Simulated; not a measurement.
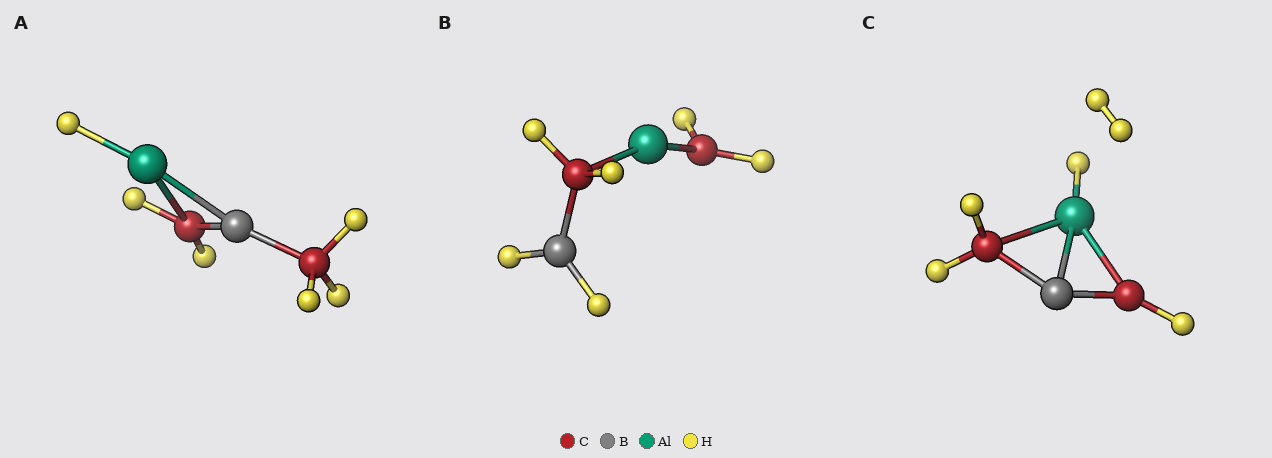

3 stationary structures of one formula. Geometries: PBE0-D4/def2-TZVP. Electronic energies: ωB97M-V/def2-TZVPP, without zero-point energy. No frequency run is at hand to confirm each as a minimum. Each is one conformer, not always the lowest.

Question: Rank them by energy, lowest first.

Answer: A is lowest; C lies 0.701 eV above it, B lies 0.908 eV above it.

Time and hardware: 3 timed runs behind this (wB97M-V/def2-TZVPP; inputs of 10 atoms) took 15 to 19 s of wall time each, on 2 threads of Intel Xeon Platinum 8259CL. The hosts were shared, and the program was a development build.
